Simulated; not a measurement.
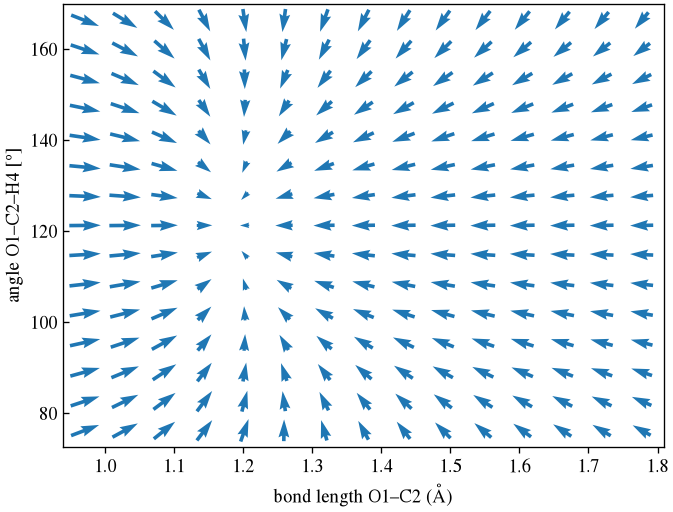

CH3AsO, SMILES O=C[AsH2]. The first coordinate is: bond length O1–C2; the second: angle O1–C2–H4. Nothing is relaxed (all other coordinates rigid). Grid: 15 × 15 points. The reference is spin-restricted, which grows unreliable where a bond is stretched far. The calculation used RKS BHLYP-D4/def2-TZVP.

Drawn: arrows along the force (downhill), their lengths compressed.

The arrows alone are given. Where is the energy lowest?

The arrows converge at about bond length O1–C2 = 1.185 Å, angle O1–C2–H4 = 121° (read from the interpolated surface).

The energy map of the same scan:

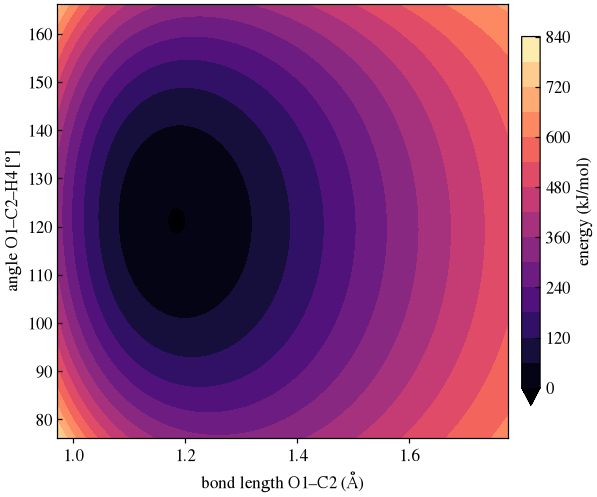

Energies are in kJ/mol, from the lowest grid point; between grid points the surface is interpolated.

The run behind this (6 atoms in its input) took 9.5 min (wall time) on one thread of Intel Xeon 6975P-C (Granite Rapids). The host was shared with other jobs. The program was a development build.
